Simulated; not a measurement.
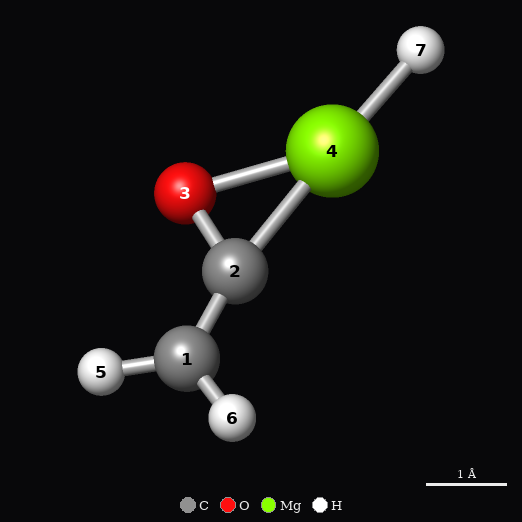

Orthographic view with a scale bar. The species has charge −1 and is a spin singlet. The computed structure is the end point of a PBE0-D4/def2-TZVPD optimisation. No frequency run is at hand to confirm it as a minimum.

Give an XYZ file in the frame of the picture: x to the right, y up, z towards the viewer, origin at the mean of the atomic positions.

```xyz
7
C2H3MgO
C   -0.69  -1.25   0.56
C   -0.09  -0.15   0.07
O   -0.71   0.83  -0.62
Mg   1.14   1.36  -0.53
H   -1.77  -1.42   0.43
H   -0.12  -2.00   1.11
H    2.24   2.63  -1.02
```

The PBE0-D4/def2-TZVPD relaxation behind this (7 atoms in its input) needed 58 s of wall time on 2 threads of Arm Neoverse V1. The host was shared, so the time is rough. The program was a development build.
